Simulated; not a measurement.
# Na on Hf(0001): change of the work function, part 2 of 6

How does Na on the fcc site change the work function of Hf(0001) as the layer fills?

Plane-wave DFT, PBEsol, built-in PAW.

So far, work function, upper face (eV): step 2 (the clean slab) 4.38.

### Step 3. The covered slab, k-mesh 4×4×1, coverage 0.111 ML

System of this step: Na/Hf(0001). The cell holds 37 atoms: 36 Hf and 1 Na. Cell: a = 9.600 Å, b = 9.600 Å, c = 28.503 Å, α = 90.0°, β = 90.0°, γ = 60.0°. Vacuum lies along c.

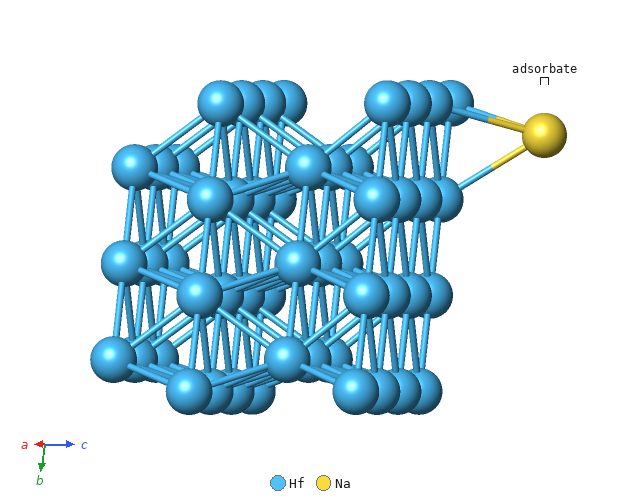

The cell of this step (hafnium blue, sodium yellow). Some periodic images of atoms are drawn too.

The clean slab as it ended is repeated in the plane and the adsorbate is set on one face; the cell's size fixes the coverage, and the k-mesh shrinks with it to keep the sampling density about even. Adsorbate and upper layers relax, since the dipole depends on the height.

File input.yaml:

```yaml
crystal:
  lattice:
    - [9.6, 0.0, 0.0]
    - [4.8, 8.3138438763, 0.0]
    - [0.0, 0.0, 28.5027885456]
  atoms:
    - { symbol: Hf, position: [0.2222222222, 0.2222222222, 0.3157585787] }
    - { symbol: Hf, position: [0.0, 0.0, 0.4045639247] }
    - { symbol: Hf, position: [0.2222222222, 0.2222222222, 0.4949859357] }
    - { symbol: Hf, position: [0.0, 0.0, 0.5766370113] }
    - { symbol: Hf, position: [0.2222222222, 0.5555555556, 0.3157585787] }
    - { symbol: Hf, position: [0.0, 0.3333333333, 0.4045639247] }
    - { symbol: Hf, position: [0.2222222222, 0.5555555556, 0.4949859357] }
    - { symbol: Hf, position: [0.0, 0.3333333333, 0.5766370113] }
    - { symbol: Hf, position: [0.2222222222, 0.8888888889, 0.3157585787] }
    - { symbol: Hf, position: [0.0, 0.6666666667, 0.4045639247] }
    - { symbol: Hf, position: [0.2222222222, 0.8888888889, 0.4949859357] }
    - { symbol: Hf, position: [0.0, 0.6666666667, 0.5766370113] }
    - { symbol: Hf, position: [0.5555555556, 0.2222222222, 0.3157585787] }
    - { symbol: Hf, position: [0.3333333333, 0.0, 0.4045639247] }
    - { symbol: Hf, position: [0.5555555556, 0.2222222222, 0.4949859357] }
    - { symbol: Hf, position: [0.3333333333, 0.0, 0.5766370113] }
    - { symbol: Hf, position: [0.5555555556, 0.5555555556, 0.3157585787] }
    - { symbol: Hf, position: [0.3333333333, 0.3333333333, 0.4045639247] }
    - { symbol: Hf, position: [0.5555555556, 0.5555555556, 0.4949859357] }
    - { symbol: Hf, position: [0.3333333333, 0.3333333333, 0.5766370113] }
    - { symbol: Hf, position: [0.5555555556, 0.8888888889, 0.3157585787] }
    - { symbol: Hf, position: [0.3333333333, 0.6666666667, 0.4045639247] }
    - { symbol: Hf, position: [0.5555555556, 0.8888888889, 0.4949859357] }
    - { symbol: Hf, position: [0.3333333333, 0.6666666667, 0.5766370113] }
    - { symbol: Hf, position: [0.8888888889, 0.2222222222, 0.3157585787] }
    - { symbol: Hf, position: [0.6666666667, 0.0, 0.4045639247] }
    - { symbol: Hf, position: [0.8888888889, 0.2222222222, 0.4949859357] }
    - { symbol: Hf, position: [0.6666666667, 0.0, 0.5766370113] }
    - { symbol: Hf, position: [0.8888888889, 0.5555555556, 0.3157585787] }
    - { symbol: Hf, position: [0.6666666667, 0.3333333333, 0.4045639247] }
    - { symbol: Hf, position: [0.8888888889, 0.5555555556, 0.4949859357] }
    - { symbol: Hf, position: [0.6666666667, 0.3333333333, 0.5766370113] }
    - { symbol: Hf, position: [0.8888888889, 0.8888888889, 0.3157585787] }
    - { symbol: Hf, position: [0.6666666667, 0.6666666667, 0.4045639247] }
    - { symbol: Hf, position: [0.8888888889, 0.8888888889, 0.4949859357] }
    - { symbol: Hf, position: [0.6666666667, 0.6666666667, 0.5766370113] }
    - { symbol: Na, position: [0.1111111111, 0.1111111111, 0.6842414213] }
kpoints:
  mp_grid: { grid: [4, 4, 1] }
hamiltonian:
  xc: pbesol
scf:
  occupations: { method: fermi_dirac, width: 0.1 }
  convergence: { dr2_threshold: 1.0e-08 }
efield:
  axis: 3
  dipole_correction: true
  ramp_position: 0.97
  ramp_width: 0.06
relax:
  f_tol: 0.02
  max_steps: 60
  constraints:
    - { sites: [0, 1, 4, 5, 8, 9, 12, 13, 16, 17, 20, 21, 24, 25, 28, 29, 32, 33] }
output:
  bader: true
  write_potential: true
  write_density: true
  volumetric_format: npy
```

Run with:

```sh
$ dft run input.yaml --threads 4 --pin off --max-ram 12288MiB --backend cpu --events-out ev --progress --plain --runs-dir out
```

Numbers of over 12 decimals in the logs are rounded to 6 here.

What it wrote:

```text
[...]
Crystal: 37 atoms, lattice volume = 2274.890 Å³
Basis set: ecut = 420 eV, 44297 PW (Γ), exchange–correlation on 144×144×384 points (8 copies of the dense FFT grid, shifted against one another)
Bands: 567, of which v1, the nominal top of the filled ones, is band 473 counted from 1 (472 counted from 0)
Symmetry: 6 space group operations
[...]
k-points: 4 of 16 (time reversal used)
[...]
SCF iter   1: F=—  HF=-562987.269026 eV  |F-HF|=—  |Δ(HF+E_count)|=         —  Δρ=7.05e-3  dr2=2.59e1  ethr=1.77e-3  p=0.515 e·Å  D=4.10e-2 V/Å  ΔV_dip=-1.17 eV  dr2_dipole=2.34e-2  V_vac-E_F(+/−)=3.42/4.59 eV  ⟨swp⟩=5.8  Hψ=7325  notcnv=0  defer=41
[...]
SCF iter  12: F=-562986.471895 eV  HF=-562986.471895 eV  |F-HF|=8.03e-9  |Δ(HF+E_count)|=   8.99e-8  Δρ=1.83e-7  dr2=2.14e-9  ethr=1.00e-12  p=0.643 e·Å  D=5.12e-2 V/Å  ΔV_dip=-1.46 eV  dr2_dipole=1.71e-12  V_vac-E_F(+/−)=3.00/4.46 eV  ⟨swp⟩=23.5  Hψ=38358  notcnv=0
WARN: eigensolver did not converge (k=0): 2 band(s) unlocked after 100 sweeps at occupation × residual norm < 1.00e-8 eV (lowest unlocked band 0, counted from 0, weighed at 2.000 electrons; max residual 6.88e-9 eV among the unlocked bands, 1.50e-7 eV over every band, not weighted by occupation; other slots of this pass that fall short are told together in one closing line; warning suppressed for the rest of this close's residual-converged pass)
SCF 1 converged in 12 iterations: F = -562986.471895 eV  dr2 = 2.14e-9
  Residual-converged pass: ⟨swp⟩=25.8  Hψ=11432  notcnv=2  max |occ|·‖R‖ = 1.4e-8 eV (tolerance 1.0e-8 eV)  dr2=2.14e-9  dr2_onsite=1.23e-10  max |Δocc| = 8.0e-14
[...]
relax step   1: F+E_penalty+E_count = -562986.47189532 eV  Δ(F+E_penalty+E_count) = +0.000e0 eV  max|allowed force component| = 3.117e-1 eV/Å  Δτ_max = 0.0000 Å  (12 SCF iters, accepted)
[...]
SCF iter  10: F=-562986.485876 eV  HF=-562986.485876 eV  |F-HF|=1.89e-8  |Δ(HF+E_count)|=   3.12e-8  Δρ=4.01e-7  dr2=7.81e-9  ethr=1.06e-12  p=0.601 e·Å  D=4.78e-2 V/Å  ΔV_dip=-1.36 eV  dr2_dipole=4.46e-10  V_vac-E_F(+/−)=3.09/4.45 eV  ⟨swp⟩=23.2  Hψ=25807  notcnv=0
SCF 2 converged in 10 iterations: F = -562986.485876 eV  dr2 = 7.81e-9
relax step   2: F+E_penalty+E_count = -562986.48587631 eV  Δ(F+E_penalty+E_count) = -1.398e-2 eV  max|allowed force component| = 2.388e-1 eV/Å  Δτ_max = 0.0870 Å  (10 SCF iters, accepted)
SCF iter   1: F=—  HF=-562986.525638 eV  |F-HF|=—  |Δ(HF+E_count)|=         —  Δρ=7.74e-4  dr2=1.43e-1  ethr=1.45e-4  p=0.601 e·Å  D=4.78e-2 V/Å  ΔV_dip=-1.36 eV  dr2_dipole=2.88e-2  V_vac-E_F(+/−)=3.09/4.46 eV  ⟨swp⟩=3.8  Hψ=3591  notcnv=0  defer=49
[...]
SCF iter   9: F=-562986.520226 eV  HF=-562986.520226 eV  |F-HF|=1.33e-8  |Δ(HF+E_count)|=   3.35e-8  Δρ=3.74e-7  dr2=5.58e-9  ethr=1.06e-12  p=0.576 e·Å  D=4.58e-2 V/Å  ΔV_dip=-1.31 eV  dr2_dipole=5.26e-11  V_vac-E_F(+/−)=3.15/4.46 eV  ⟨swp⟩=24.5  Hψ=26112  notcnv=0
SCF 3 converged in 9 iterations: F = -562986.520226 eV  dr2 = 5.58e-9
relax step   3: F+E_penalty+E_count = -562986.52022558 eV  Δ(F+E_penalty+E_count) = -3.435e-2 eV  max|allowed force component| = 7.420e-2 eV/Å  Δτ_max = 0.0847 Å  (9 SCF iters, accepted)
[...]
relax step   4: F+E_penalty+E_count = -562986.51783277 eV  Δ(F+E_penalty+E_count) = +2.393e-3 eV  max|allowed force component| = 7.034e-2 eV/Å  Δτ_max = 0.0170 Å  (9 SCF iters, rejected (line search))
[...]
relax step   5: F+E_penalty+E_count = -562986.52123980 eV  Δ(F+E_penalty+E_count) = -1.014e-3 eV  max|allowed force component| = 5.506e-2 eV/Å  Δτ_max = 0.0084 Å  (9 SCF iters, accepted)
SCF iter   1: F=—  HF=-562986.522148 eV  |F-HF|=—  |Δ(HF+E_count)|=         —  Δρ=2.00e-4  dr2=9.25e-3  ethr=6.17e-5  p=0.573 e·Å  D=4.56e-2 V/Å  ΔV_dip=-1.30 eV  dr2_dipole=1.73e-3  V_vac-E_F(+/−)=3.16/4.46 eV  ⟨swp⟩=2.8  Hψ=3078  notcnv=0  defer=44
[...]
SCF iter   7: F=-562986.522203 eV  HF=-562986.522203 eV  |F-HF|=3.85e-8  |Δ(HF+E_count)|=   7.22e-9  Δρ=6.29e-7  dr2=9.86e-9  ethr=1.06e-12  p=0.562 e·Å  D=4.47e-2 V/Å  ΔV_dip=-1.28 eV  dr2_dipole=1.43e-10  V_vac-E_F(+/−)=3.18/4.46 eV  ⟨swp⟩=16.5  Hψ=27013  notcnv=0
SCF 6 converged in 7 iterations: F = -562986.522203 eV  dr2 = 9.86e-9
relax step   6: F+E_penalty+E_count = -562986.52220310 eV  Δ(F+E_penalty+E_count) = -9.633e-4 eV  max|allowed force component| = 5.455e-3 eV/Å  Δτ_max = 0.0316 Å  (7 SCF iters, accepted)
NSCF: frozen V_eff on 4 k-points
[...]
SCF converged after 7 iterations
Free energy (F): -562986.522203 eV
[...]
Internal energy: -562984.816713 eV  (E = F + TS)
E sigma→0 (E₀):  -562985.669458 eV
Entropy (-TS):   -1.705490 eV (-46.094 meV/atom)
Fermi energy:    4.679327 eV
Dipole field:    D = 0.044736 V/Å  (p = 0.562413 e·Å, saw-weighted, corrected)
Work function:   Φ+ = 3.1804 eV   Φ− = 4.4555 eV
[...]
--- Forces (eV/Å), atoms counted from 1 ---
  atom   1  Hf    -0.00965782    -0.00557594     0.86137287
  atom   2  Hf    -0.00273599    -0.00157962    -0.88470566
  atom   3  Hf    -0.00109272    -0.00063088    -0.00238721
  atom   4  Hf    -0.00019891    -0.00011484     0.00423683
  atom   5  Hf    -0.00944434     0.00545269     0.89224260
  atom   6  Hf     0.00000000     0.00315925    -0.88470566
  atom   7  Hf     0.00069268    -0.00039992     0.00075830
  atom   8  Hf     0.00000000     0.00022969     0.00423683
  atom   9  Hf     0.00000000     0.01115189     0.86137287
  atom  10  Hf     0.03664866    -0.02115912    -0.86812117
  atom  11  Hf     0.00000000     0.00126177    -0.00238721
  atom  12  Hf    -0.00062945     0.00036341    -0.00153799
  atom  13  Hf     0.00000000    -0.01090538     0.89224260
  atom  14  Hf     0.00273599    -0.00157962    -0.88470566
  atom  15  Hf    -0.00000000     0.00079984     0.00075830
  atom  16  Hf     0.00019891    -0.00011484     0.00423683
  atom  17  Hf     0.00944434     0.00545269     0.89224260
  atom  18  Hf     0.02923754     0.01688030    -0.88137588
  atom  19  Hf    -0.00069268    -0.00039992     0.00075830
  atom  20  Hf    -0.00159238    -0.00091936    -0.00018104
  atom  21  Hf    -0.00376013     0.00217091     0.88076026
  atom  22  Hf     0.00000000    -0.03376060    -0.88137588
  atom  23  Hf     0.00472445    -0.00272766    -0.00207780
  atom  24  Hf     0.00000000     0.00183872    -0.00018104
  atom  25  Hf     0.00965782    -0.00557594     0.86137287
  atom  26  Hf     0.00000000     0.04231823    -0.86812117
  atom  27  Hf     0.00109272    -0.00063088    -0.00238721
  atom  28  Hf     0.00000000    -0.00072683    -0.00153799
  atom  29  Hf    -0.00000000    -0.00434182     0.88076026
  atom  30  Hf    -0.02923754     0.01688030    -0.88137588
  atom  31  Hf     0.00000000     0.00545533    -0.00207780
  atom  32  Hf     0.00159238    -0.00091936    -0.00018104
  atom  33  Hf     0.00376013     0.00217091     0.88076026
  atom  34  Hf    -0.03664866    -0.02115912    -0.86812117
  atom  35  Hf    -0.00472445    -0.00272766    -0.00207780
  atom  36  Hf     0.00062945     0.00036341    -0.00153799
  atom  37  Na    -0.00000000    -0.00000000     0.00307423
  max |Σ_I F_I| component: 2.66e-5 eV/Å
--- Band table (eV) ---
  k-point 0: bands = [... 469 lower, 4.6494, 4.6925, 4.6925, 4.7060, 4.7234, 4.7234, 4.7334, 4.7334, ... 90 higher]
  k-point 1: bands = [... 469 lower, 4.6213, 4.6247, 4.6456, 4.6465, 4.6762, 4.7368, 4.7434, 4.8044, ... 90 higher]
  k-point 2: bands = [... 469 lower, 4.5058, 4.5371, 4.6673, 4.6714, 4.6784, 4.6822, 4.8206, 4.8566, ... 90 higher]
  k-point 3: bands = [... 469 lower, 4.5832, 4.6322, 4.6437, 4.7002, 4.7044, 4.7741, 4.7819, 4.7906, ... 90 higher]
--- Relaxed structure (6 steps of the walk, 5 accepted, 0 SCFs on fresh bases) ---
  F+E_penalty+E_count = -562986.52220310 eV   max|allowed force component| = 5.455e-3 eV/Å
  atoms:
    - { symbol: Hf, position: [0.222222, 0.222222, 0.315759] }
    - { symbol: Hf, position: [1.1111101403313757e-11, 1.1111101403313758e-11, 0.404564] }
    - { symbol: Hf, position: [0.222948, 0.222948, 0.494056] }
    - { symbol: Hf, position: [0.000495901, 0.000495901, 0.575692] }
    - { symbol: Hf, position: [0.222222, 0.555556, 0.315759] }
    - { symbol: Hf, position: [1.1111112030448567e-11, 0.333333, 0.404564] }
    - { symbol: Hf, position: [0.222140, 0.555596, 0.495347] }
    - { symbol: Hf, position: [0.000495901, 0.332342, 0.575692] }
    - { symbol: Hf, position: [0.222222, 0.888889, 0.315759] }
    - { symbol: Hf, position: [-2.2222168549745902e-11, 0.666667, 0.404564] }
    - { symbol: Hf, position: [0.222948, 0.887436, 0.494056] }
    - { symbol: Hf, position: [-0.00087697, 0.667105, 0.577324] }
    - { symbol: Hf, position: [0.555556, 0.222222, 0.315759] }
    - { symbol: Hf, position: [0.333333, 1.1111101403313758e-11, 0.404564] }
    - { symbol: Hf, position: [0.555596, 0.222140, 0.495347] }
    - { symbol: Hf, position: [0.332342, 0.000495901, 0.575692] }
    - { symbol: Hf, position: [0.555556, 0.555556, 0.315759] }
    - { symbol: Hf, position: [0.333333, 0.333333, 0.404564] }
    - { symbol: Hf, position: [0.555596, 0.555596, 0.495347] }
    - { symbol: Hf, position: [0.332217, 0.332217, 0.577421] }
    - { symbol: Hf, position: [0.555556, 0.888889, 0.315759] }
    - { symbol: Hf, position: [0.333333, 0.666667, 0.404564] }
    - { symbol: Hf, position: [0.557313, 0.888010, 0.494455] }
    - { symbol: Hf, position: [0.332217, 0.668900, 0.577421] }
    - { symbol: Hf, position: [0.888889, 0.222222, 0.315759] }
    - { symbol: Hf, position: [0.666667, -2.2222234688031943e-11, 0.404564] }
    - { symbol: Hf, position: [0.887436, 0.222948, 0.494056] }
    - { symbol: Hf, position: [0.667105, -0.00087697, 0.577324] }
    - { symbol: Hf, position: [0.888889, 0.555556, 0.315759] }
    - { symbol: Hf, position: [0.666667, 0.333333, 0.404564] }
    - { symbol: Hf, position: [0.888010, 0.557313, 0.494455] }
    - { symbol: Hf, position: [0.668900, 0.332217, 0.577421] }
    - { symbol: Hf, position: [0.888889, 0.888889, 0.315759] }
    - { symbol: Hf, position: [0.666667, 0.666667, 0.404564] }
    - { symbol: Hf, position: [0.888010, 0.888010, 0.494455] }
    - { symbol: Hf, position: [0.667105, 0.667105, 0.577324] }
    - { symbol: Na, position: [0.111111, 0.111111, 0.676813] }
--- Bader charges: 37 sites ---
  site symbol  charge [e]  shift [e]
     0     Hf     -0.0568     0.0000
     1     Hf      0.0554     0.0000
     2     Hf      0.0869     0.0000
     3     Hf     -0.2659     0.0001
     4     Hf     -0.0561     0.0000
     5     Hf      0.0554     0.0000
     6     Hf      0.1162     0.0000
     7     Hf     -0.2659     0.0001
     8     Hf     -0.0568     0.0000
     9     Hf      0.0514     0.0000
    10     Hf      0.0869     0.0000
    11     Hf     -0.1239     0.0000
    12     Hf     -0.0561     0.0000
    13     Hf      0.0554     0.0000
    14     Hf      0.1162     0.0000
    15     Hf     -0.2660     0.0001
    16     Hf     -0.0561     0.0000
    17     Hf      0.0465     0.0000
    18     Hf      0.1162     0.0000
    19     Hf     -0.1240     0.0000
    20     Hf     -0.0553     0.0000
    21     Hf      0.0465     0.0000
    22     Hf      0.0899     0.0000
    23     Hf     -0.1240     0.0000
    24     Hf     -0.0568     0.0000
    25     Hf      0.0515     0.0000
    26     Hf      0.0869     0.0000
    27     Hf     -0.1239     0.0000
    28     Hf     -0.0553     0.0000
    29     Hf      0.0465     0.0000
    30     Hf      0.0899     0.0000
    31     Hf     -0.1240     0.0000
    32     Hf     -0.0553     0.0000
    33     Hf      0.0514     0.0000
    34     Hf      0.0899     0.0000
    35     Hf     -0.1239     0.0000
    36     Na      0.7072     0.0003
  estimated error of the sums over rays = 5.4e-4 e
```

Run time: 32 min. Hardware: 4 threads of Arm Neoverse V2, shared host; peak memory 7.5 GiB; 2.1 h of CPU time.

Relaxation path:

| step | energy less that of the first step (eV) | largest force component (eV/Å) |
| --- | --- | --- |
| 1 | 0.0000 | 0.3117 |
| 2 | -0.0140 | 0.2388 |
| 3 | -0.0483 | 0.0742 |
| 4 | -0.0459 | 0.0703 |
| 5 | -0.0493 | 0.0551 |
| 6 | -0.0503 | 0.0055 |

Relaxation step 4 was tried and not accepted.

The run keeps the 6 symmetry operations that it works with, so distortions that break them were not tested.

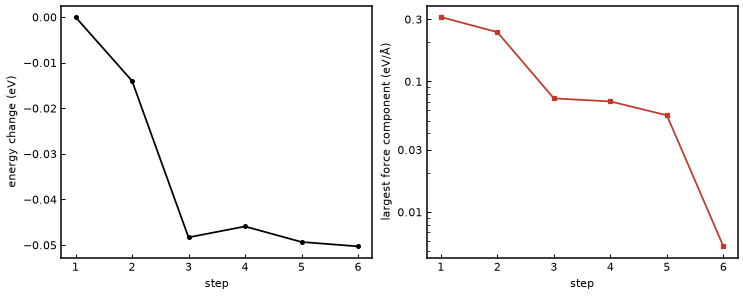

Energy and largest force along the relaxation.

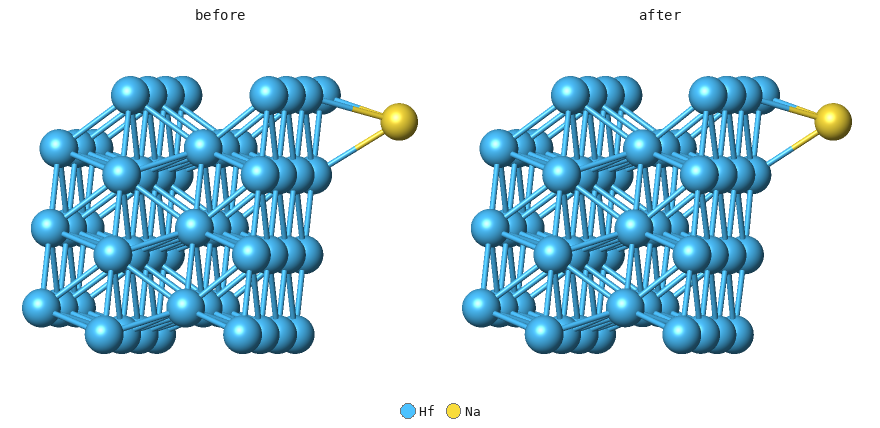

The structure before and after the relaxation, drawn at the same scale.

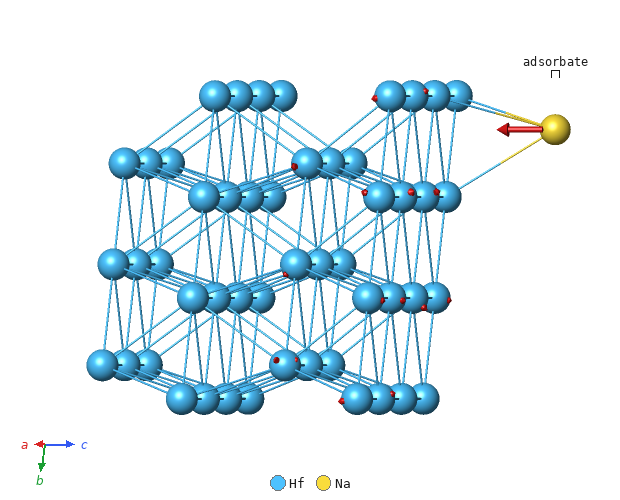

Displacements in the relaxation, exaggerated; the longest in the cell stands for 0.21 Å. Some periodic images of atoms are drawn too.

The atoms that moved most (Å):

| atom | dx | dy | dz | length |
| --- | --- | --- | --- | --- |
| Na37 | 0.000 | 0.000 | -0.212 | 0.212 |
| Hf3 | 0.010 | 0.006 | -0.027 | 0.029 |
| Hf27 | -0.010 | 0.006 | -0.027 | 0.029 |
| Hf11 | 0.000 | -0.012 | -0.027 | 0.029 |
| Hf32 | 0.016 | -0.009 | 0.022 | 0.029 |
| Hf20 | -0.016 | -0.009 | 0.022 | 0.029 |
| Hf24 | 0.000 | 0.019 | 0.022 | 0.029 |
| Hf16 | -0.007 | 0.004 | -0.027 | 0.028 |

The relaxed structure:

```cif
data_structure
_symmetry_space_group_name_H-M 'P 1'
_symmetry_Int_Tables_number 1
_cell_length_a 9.6000
_cell_length_b 9.6000
_cell_length_c 28.5028
_cell_angle_alpha 90.000
_cell_angle_beta 90.000
_cell_angle_gamma 60.000
_cell_volume 2274.89
loop_
_atom_site_label
_atom_site_type_symbol
_atom_site_fract_x
_atom_site_fract_y
_atom_site_fract_z
_atom_site_occupancy
Hf1 Hf 0.22222 0.22222 0.31576 1
Hf2 Hf 0.00000 0.00000 0.40456 1
Hf3 Hf 0.22295 0.22295 0.49406 1
Hf4 Hf 0.00050 0.00050 0.57569 1
Hf5 Hf 0.22222 0.55556 0.31576 1
Hf6 Hf 0.00000 0.33333 0.40456 1
Hf7 Hf 0.22214 0.55560 0.49535 1
Hf8 Hf 0.00050 0.33234 0.57569 1
Hf9 Hf 0.22222 0.88889 0.31576 1
Hf10 Hf 0.00000 0.66667 0.40456 1
Hf11 Hf 0.22295 0.88744 0.49406 1
Hf12 Hf 0.99912 0.66711 0.57732 1
Hf13 Hf 0.55556 0.22222 0.31576 1
Hf14 Hf 0.33333 0.00000 0.40456 1
Hf15 Hf 0.55560 0.22214 0.49535 1
Hf16 Hf 0.33234 0.00050 0.57569 1
Hf17 Hf 0.55556 0.55556 0.31576 1
Hf18 Hf 0.33333 0.33333 0.40456 1
Hf19 Hf 0.55560 0.55560 0.49535 1
Hf20 Hf 0.33222 0.33222 0.57742 1
Hf21 Hf 0.55556 0.88889 0.31576 1
Hf22 Hf 0.33333 0.66667 0.40456 1
Hf23 Hf 0.55731 0.88801 0.49446 1
Hf24 Hf 0.33222 0.66890 0.57742 1
Hf25 Hf 0.88889 0.22222 0.31576 1
Hf26 Hf 0.66667 0.00000 0.40456 1
Hf27 Hf 0.88744 0.22295 0.49406 1
Hf28 Hf 0.66711 0.99912 0.57732 1
Hf29 Hf 0.88889 0.55556 0.31576 1
Hf30 Hf 0.66667 0.33333 0.40456 1
Hf31 Hf 0.88801 0.55731 0.49446 1
Hf32 Hf 0.66890 0.33222 0.57742 1
Hf33 Hf 0.88889 0.88889 0.31576 1
Hf34 Hf 0.66667 0.66667 0.40456 1
Hf35 Hf 0.88801 0.88801 0.49446 1
Hf36 Hf 0.66711 0.66711 0.57732 1
Na37 Na 0.11111 0.11111 0.67681 1
```

This step gave:

| Quantity | Value |
| --- | --- |
| energy at zero smearing | -562985.6695 eV |
| work function, upper face | 3.180 eV |
| work function, lower face | 4.456 eV |
| dipole along the normal | 0.5624 e·Å |
| step between the vacuum levels | -1.275 eV |

Running mean over 2.5312 Å of the planar mean; the ramp of the sawtooth is left out. The electron's electrostatic potential energy less the Fermi level by z:

| z (Å) | electron's electrostatic potential energy less the Fermi level (eV) |
| --- | --- |
| 4 | 4.45 |
| 6 | 4.21 |
| 8 | -3.96 |
| 10 | -7.19 |
| 12 | -7.11 |
| 14 | -7.22 |
| 16 | -7.86 |
| 18 | -0.456 |
| 20 | 2.90 |
| 22 | 3.17 |
| 24 | 3.18 |

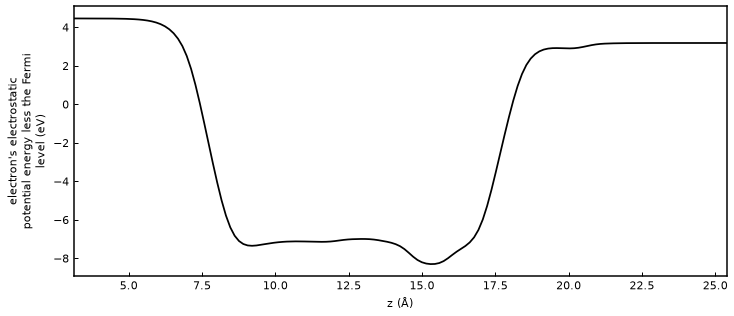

Electron's electrostatic potential energy less the Fermi level, plotted against z.

The relaxation took 6 steps and lowered the energy by 0.050 eV; the largest force on the free atoms ends at 0.0055 eV/Å.

The covered face has 3.18 eV, -1.20 eV against the clean one; the bare back face has moved by +0.00 eV, a measure of how thin the slab is.

(Part 2 of 6 ends here.)

[Logs are printed without paths, hosts, clocks, repeated set-up lines and the standing remarks that a program may print on its own settings, such as how far it seeks lower states.]

[Hosts, paths, dates, database ids (printed as entryN), source tags and the programs' standing remarks are cut or masked in the printed files.]

[Maps of the electrostatic potential energy from the program leave out the sawtooth potential of an applied field or a dipole correction, so their vacuum need not be flat; planar profiles and work functions include it.]
